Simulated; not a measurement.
C2H5OSi2 (SMILES O[SiH2]C#C[SiH2]) (doublet)

```xyz
10

O    -2.1929   -1.6866   -0.0318
Si   -0.6072   -1.8799    0.0925
C     0.2792   -0.2436    0.0239
C     0.9571    0.8227   -0.0035
Si    1.7731    2.4478   -0.0760
H    -2.5088   -0.6981   -0.1340
H    -0.1362   -2.7507   -1.0128
H    -0.2986   -2.5566    1.3663
H     1.3223    3.3446    1.0970
H     1.4952    3.1493   -1.3186
```

Level of theory: SCF B3LYP, Gaussian basis.

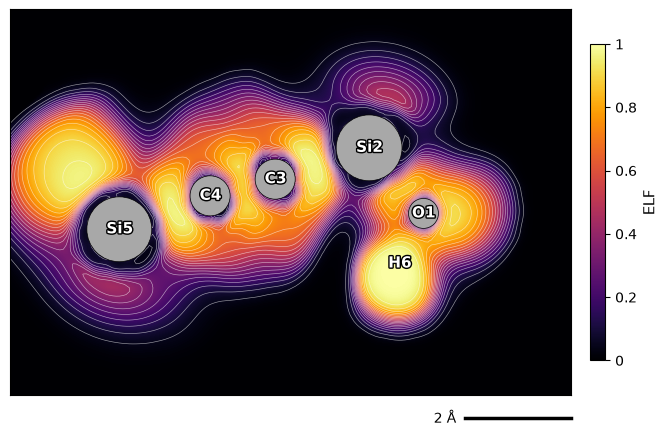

Figure 1. ELF on the plane of atoms Si2, O1 and H6. Grey discs cover the atomic cores.

Describe what can be read from this map.

Answer.
- The section cuts through O, Si, C and H sites.
- C–C (1.26 Å): the ELF peaks at about 0.90 between the atoms (a multiple bond).
- Si–O (1.60 Å): the ELF peaks at about 0.85 between the atoms (a polar covalent bond).
- C–Si (1.82 Å): the ELF peaks at about 0.95 between the atoms: a shared electron pair.
- O–H (1.04 Å): the ELF climbs to about 1 towards the hydrogen, as it does in any bond to H: an ordinary covalent bond to hydrogen.
- C–Si (1.86 Å): the ELF peaks at about 0.95 between the atoms, as expected for a covalent bond.
- The ELF also peaks beside O1 and Si5, away from the bonds: non-bonding electrons, paired or unpaired.

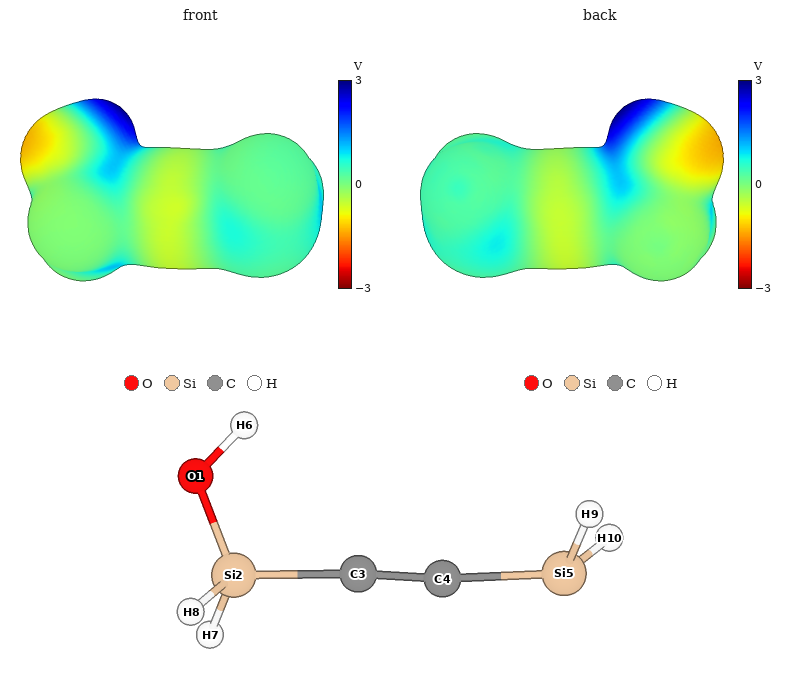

Figure 2. The molecular electrostatic potential painted on the density surface at 0.002 e/bohr³, seen from the front and from behind; red is negative and blue positive. The bare structure is drawn below in the same view.

Describe the electrostatic potential map.

Answer. The most negative region (about −1.3 V) lies over O1, the most positive (about +2.8 V) over H6. O1 is a likely acceptor of a hydrogen bond.

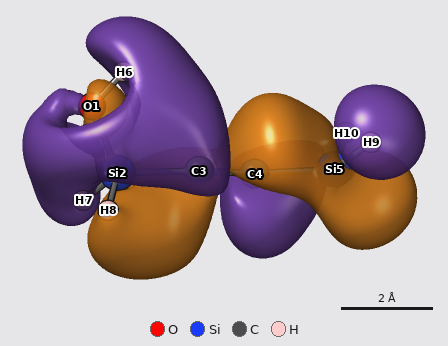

Figure 3. One frontier orbital at ±0.05 Å⁻³ᐟ² (orange and purple are the two phases), seen at a tilt.

Which orbital is it: HOMO (α) or LUMO (α)?

Answer. The LUMO (α), at −0.85 eV. By Hirshfeld shares it lies mainly on C4 (about 25 %), C3 (about 20 %), Si2 (about 20 %) and Si5 (about 15 %).

The run behind this (10 atoms in its input) took 6.6 s (wall time) on one thread of Arm Neoverse V1. The host was shared with other jobs. The program was a development build.
